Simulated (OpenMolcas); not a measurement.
# A workflow on SiH (SMILES [SiH])

Aim: a single-point energy (UHF/cc-pVDZ), then a single-point energy (CASSCF(3,3)/cc-pVDZ), then the energy (CASPT2(3,3)/cc-pVDZ), then a single-point energy (SC-NEVPT2(3,3)/cc-pVDZ), then a single-point energy (MRCI(3,3)/cc-pVDZ) of SiH. 

The calculation is run with OpenMolcas 26.06.

### Step 1. Starting point

The species is SiH (2 atoms), meant as a doublet with charge 0. As SMILES, `[SiH]`. The Si1–H2 distance was set to 3.033 Å, away from the relaxed value.

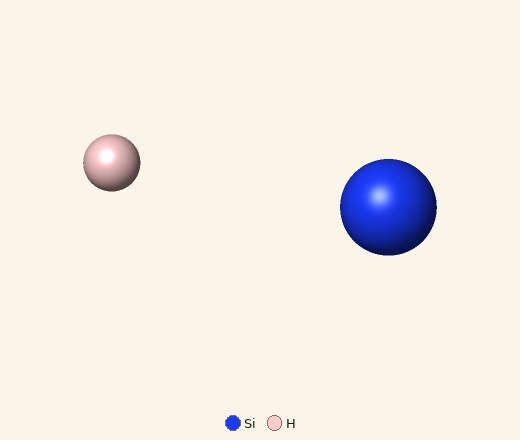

The structure, seen from a chosen angle (silicon blue, hydrogen pink).

### Step 2. A single-point energy at UHF/cc-pVDZ (run 1)

step1.input

```
&GATEWAY
 BasLib
 $CurrDir
 Coord
 2
 bohr
 Si     0.00000000     0.00000000    -2.86584526
 H      0.00000000     0.00000000     2.86588305
 Basis
 cc-pVDZ
 Group
 NoSym

&SEWARD

&SCF
 UHF
 Spin
 2
 Scramble
 0.25
 PrOrbitals
 1 1
```

The basis set cc-pVDZ is read from a file made from the Basis Set Exchange's data (not shown).

Started as:

```
$ export MOLCAS_MEM=1860
$ pymolcas step1.input > step1.log
```

Output:

```text
--- Start Module: gateway ---
[...]
--- Stop Module: gateway /rc=_RC_ALL_IS_WELL_ ---
--- Start Module: seward ---
[...]
      Basis functions           23
--- Stop Module: seward /rc=_RC_ALL_IS_WELL_ ---
--- Start Module: scf ---
[...]
       Convergence after  33 Iterations
[...]
::    Total SCF energy                               -289.3402340748
[...]
      Total spin, S                                     0.8907046157
[...]
      Total electronic charge=   15.000000
      Total            charge=   -0.000000
[...]
      Dipole Moment (debye):
      Origin of the operator (angstrom)=    0.0000    0.0000   -1.4111
                   X= -5.6914E-06               Y=  2.6260E-05               Z= -4.3183E-01           Total=  4.3183E-01
      Quadrupole Moment (debye*angstrom):
[...]
--- Stop Module: scf /rc=_RC_ALL_IS_WELL_ ---
[...]
```

Wall time 1.9 s (1 thread of Arm Neoverse V2, shared host); peak memory 0.37 GiB.

### Step 3. A single-point energy at CASSCF(3,3)/cc-pVDZ (run 2)

step2.inp

```
* HSi CASSCF

&gateway
 baslib
 $CurrDir
 coord
 2
 bohr
 Si     0.00000000     0.00000000    -2.86584526
 H      0.00000000     0.00000000     2.86588305
 basis
 cc-pVDZ
 group
 NoSym

&seward

&rasscf
 fileorb
 $CurrDir/step1.UnaOrb
 spin
 2
 nactel
 3 0 0
 inactive
 6
 ras2
 3
 orblisting
 Nothing
```

The basis set cc-pVDZ is read from a file made from the Basis Set Exchange's data (not shown).

Started as:

```
$ export MOLCAS_MEM=1860
$ pymolcas step2.inp > step2.log
```

Output:

```text
--- Start Module: gateway ---
[...]
--- Stop Module: gateway /rc=_RC_ALL_IS_WELL_ ---
--- Start Module: seward ---
[...]
      Basis functions           23
--- Stop Module: seward /rc=_RC_ALL_IS_WELL_ ---
--- Start Module: rasscf ---
[...]
      Number of active orbitals                  3
[...]
      Spin quantum number                      0.5
[...]
      Active orbitals                            3
[...]
      Number of CSFs                             8
[...]
      Number of root(s) required                 1
[...]
      Convergence after 13 iterations
[...]
      printout of CI-coefficients larger than  0.05 for root  1
      energy=    -289.354963
      conf/sym  111     Coeff  Weight
             1  2u0  -0.83776 0.70184
             4  udu   0.26279 0.06906
             6  uud   0.15172 0.02302
             8  0u2  -0.45396 0.20608
      Natural orbitals and occupation numbers for root  1
      sym 1:   1.495765   1.000000   0.504235
      ************************************************************************************************************************
      *                                                    Final results                                                     *
[...]
::    RASSCF root number  1 Total energy:   -289.35496287
[...]
      Total electronic charge=   15.000000
      Total            charge=   -0.000000
[...]
      Dipole Moment (debye):
      Origin of the operator (angstrom)=    0.0000    0.0000   -1.4111
                   X=  1.5108E-06               Y=  6.5454E-06               Z= -7.3579E-01           Total=  7.3579E-01
      Quadrupole Moment (debye*angstrom):
[...]
--- Stop Module: rasscf /rc=_RC_ALL_IS_WELL_ ---
[...]
```

Run time: 1.6 s. Hardware: 1 thread of Arm Neoverse V2, shared host; peak memory 0.37 GiB.

### Step 4. A single-point energy at CASPT2(3,3)/cc-pVDZ (run 3)

step3.input

```
&GATEWAY
  BASLIB
  $CurrDir
  COORD
  2
  bohr
  Si     0.00000000     0.00000000    -2.86584526
  H      0.00000000     0.00000000     2.86588305
  BASIS
  cc-pVDZ
  GROUP
  NoSym

&SEWARD

&RASSCF
  FILEORB
  $CurrDir/step2.RasOrb
  SPIN
  2
  NACTEL
  3 0 0
  INACTIVE
  6
  RAS2
  3
  ORBLISTING
  Nothing

&CASPT2
  IMAGINARY
  0.1
  FROZEN
  5
```

The basis set cc-pVDZ is read from a file made from the Basis Set Exchange's data (not shown).

Started as:

```
$ export MOLCAS_MEM=1860
$ pymolcas step3.input > step3.log
```

Output:

```text
--- Start Module: gateway ---
[...]
--- Stop Module: gateway /rc=_RC_ALL_IS_WELL_ ---
[...]
      Basis functions           23
[...]
--- Start Module: rasscf ---
[...]
      Number of active orbitals                  3
[...]
      Spin quantum number                      0.5
[...]
      Active orbitals                            3
[...]
      Number of CSFs                             8
[...]
      Number of root(s) required                 1
[...]
      Convergence after  4 iterations
[...]
      printout of CI-coefficients larger than  0.05 for root  1
      energy=    -289.354963
      conf/sym  111     Coeff  Weight
             1  2u0  -0.83776 0.70184
             4  udu   0.26279 0.06906
             6  uud   0.15172 0.02302
             8  0u2  -0.45396 0.20608
      Natural orbitals and occupation numbers for root  1
      sym 1:   1.495763   1.000000   0.504237
      ************************************************************************************************************************
      *                                                    Final results                                                     *
[...]
::    RASSCF root number  1 Total energy:   -289.35496287
[...]
      Total electronic charge=   15.000000
      Total            charge=   -0.000000
[...]
      Dipole Moment (debye):
      Origin of the operator (angstrom)=    0.0000    0.0000   -1.4111
                   X=  1.2692E-06               Y=  6.0490E-06               Z= -7.3581E-01           Total=  7.3581E-01
      Quadrupole Moment (debye*angstrom):
[...]
--- Stop Module: rasscf /rc=_RC_ALL_IS_WELL_ ---
--- Start Module: caspt2 ---
[...]
      E2 (Variational):          -0.0493180490
      Total energy:            -289.4042809227
[...]
      Reference weight:           0.96796
[...]
::    CASPT2 Root  1     Total energy:   -289.40428092
[...]
```

It took 1.5 s on 1 thread of Arm Neoverse V2, shared host; peak memory 0.37 GiB.

### Step 5. A single-point energy at SC-NEVPT2(3,3)/cc-pVDZ (run 4)

step4.inp

```
&GATEWAY
 BasLib=$CurrDir
 Coord
 2
 bohr
 Si     0.00000000     0.00000000    -2.86584526
 H      0.00000000     0.00000000     2.86588305
 Basis=cc-pVDZ
 Group=NoSym

&SEWARD

&RASSCF
 FileOrb=$CurrDir/step2.RasOrb
 Spin=2
 Nactel=3 0 0
 Inactive=6
 Ras2=3
 OrbListing=Nothing

&CASPT2
 SC-NEVPT2
 Frozen=5
```

The basis set cc-pVDZ is read from a file made from the Basis Set Exchange's data (not shown).

Started as:

```
$ export MOLCAS_MEM=1860
$ pymolcas step4.inp > step4.log
```

Output:

```text
--- Start Module: gateway ---
[...]
--- Stop Module: gateway /rc=_RC_ALL_IS_WELL_ ---
[...]
      Basis functions           23
[...]
--- Start Module: rasscf ---
[...]
      Number of active orbitals                  3
[...]
      Spin quantum number                      0.5
[...]
      Active orbitals                            3
[...]
      Number of CSFs                             8
[...]
      Number of root(s) required                 1
[...]
      Convergence after  4 iterations
[...]
      printout of CI-coefficients larger than  0.05 for root  1
      energy=    -289.354963
      conf/sym  111     Coeff  Weight
             1  2u0  -0.83776 0.70184
             4  udu   0.26279 0.06906
             6  uud   0.15172 0.02302
             8  0u2  -0.45396 0.20608
      Natural orbitals and occupation numbers for root  1
      sym 1:   1.495763   1.000000   0.504237
      ************************************************************************************************************************
      *                                                    Final results                                                     *
[...]
::    RASSCF root number  1 Total energy:   -289.35496287
[...]
      Total electronic charge=   15.000000
      Total            charge=   -0.000000
[...]
      Dipole Moment (debye):
      Origin of the operator (angstrom)=    0.0000    0.0000   -1.4111
                   X=  1.2692E-06               Y=  6.0490E-06               Z= -7.3581E-01           Total=  7.3581E-01
      Quadrupole Moment (debye*angstrom):
[...]
--- Stop Module: rasscf /rc=_RC_ALL_IS_WELL_ ---
[...]
      E2 (Variational):          -0.0506369557
[...]
      E2 (Variational):          -0.0506230459
      Total energy:            -289.4055859197
[...]
      Reference weight:           0.96547
[...]
::    SC-NEVPT2 Root  1     Total energy:   -289.40558592
[...]
```

Run time: 1.5 s. Hardware: 1 thread of Arm Neoverse V2, shared host; peak memory 0.37 GiB.

### Step 6. The energy at MRCI(3,3)/cc-pVDZ (run 5)

step5.input

```
&GATEWAY
BasLib=$CurrDir
Coord
2
bohr
Si     0.00000000     0.00000000    -2.86584526
H      0.00000000     0.00000000     2.86588305
Basis=cc-pVDZ
Group=NoSym
&SEWARD
&RASSCF
FileOrb=$CurrDir/step2.RasOrb
Spin=2
Nactel=3 0 0
Inactive=6
Ras2=3
OrbListing=Nothing
&MOTRA
LumOrb
Frozen=5
&GUGA
Electrons=5
Spin=2
Inactive=1
Active=3
CIAll=1
&MRCI
SDCI
```

The basis set cc-pVDZ is read from a file made from the Basis Set Exchange's data (not shown).

Started as:

```
$ export MOLCAS_MEM=1860
$ pymolcas step5.input > step5.log
```

Output:

```text
--- Start Module: gateway ---
[...]
      Basis functions           23
[...]
      Number of active orbitals                  3
[...]
      Spin quantum number                      0.5
[...]
      Active orbitals                            3
[...]
      Number of CSFs                             8
[...]
      Number of root(s) required                 1
[...]
      Convergence after  4 iterations
[...]
      printout of CI-coefficients larger than  0.05 for root  1
      energy=    -289.354963
      conf/sym  111     Coeff  Weight
             1  2u0  -0.83776 0.70184
             4  udu   0.26279 0.06906
             6  uud   0.15172 0.02302
             8  0u2  -0.45396 0.20608
      Natural orbitals and occupation numbers for root  1
      sym 1:   1.495763   1.000000   0.504237
      ************************************************************************************************************************
      *                                                    Final results                                                     *
[...]
::    RASSCF root number  1 Total energy:   -289.35496287
[...]
      Dipole Moment (debye):
      Origin of the operator (angstrom)=    0.0000    0.0000   -1.4111
                   X=  1.2692E-06               Y=  6.0490E-06               Z= -7.3581E-01           Total=  7.3581E-01
      Quadrupole Moment (debye*angstrom):
[...]
--- Start Module: guga ---
[...]
       (But an ACPF correction will be computed)
       USE THE DEFAULT ACPF G-VALUE GFAC=  0.40000000000000002
[...]
                      CI ENERGY:  -289.42333619
[...]
                ACPF CORRECTION:    -0.00274263
[...]
      Total electronic charge=   15.000000
      Total            charge=    0.000000
[...]
     ACPF CORRECTION:     -0.00274263
[...]
  CI State   1     Total energy:   -289.42333619     QDav:     -0.00469664     QACPF:     -0.00274263
[...]
```

It took 1.6 s on 1 thread of Arm Neoverse V2, shared host; peak memory 0.37 GiB.

### Step 7. Summary of results

```
                                                     quantity          value
                             run 1, UHF/cc-pVDZ: total energy  -289.34023 Eh
                            run 1, UHF/cc-pVDZ: dipole moment         0.43 D
       run 1, UHF/cc-pVDZ: HOMO energy (highest over α and β)       -7.87 eV
        run 1, UHF/cc-pVDZ: LUMO energy (lowest over α and β)        0.23 eV
                                     run 1, UHF/cc-pVDZ: ⟨S²⟩          1.684
                     run 2, CASSCF(3,3)/cc-pVDZ: total energy  -289.35496 Eh
   run 2, CASSCF(3,3)/cc-pVDZ: dipole moment (CASSCF density)         0.74 D
                     run 3, CASPT2(3,3)/cc-pVDZ: total energy  -289.40428 Eh
   run 3, CASPT2(3,3)/cc-pVDZ: dipole moment (CASSCF density)         0.74 D
                  run 4, SC-NEVPT2(3,3)/cc-pVDZ: total energy  -289.40559 Eh
run 4, SC-NEVPT2(3,3)/cc-pVDZ: dipole moment (CASSCF density)         0.74 D
                       run 5, MRCI(3,3)/cc-pVDZ: total energy  -289.42334 Eh
     run 5, MRCI(3,3)/cc-pVDZ: dipole moment (CASSCF density)         0.74 D
```

What this shows: ⟨S²⟩ (run 1, UHF/cc-pVDZ) is 1.68 where a pure doublet has 0.75: the reference is spin-contaminated. The run (run 1, UHF/cc-pVDZ) may have ended on a state above the lowest.
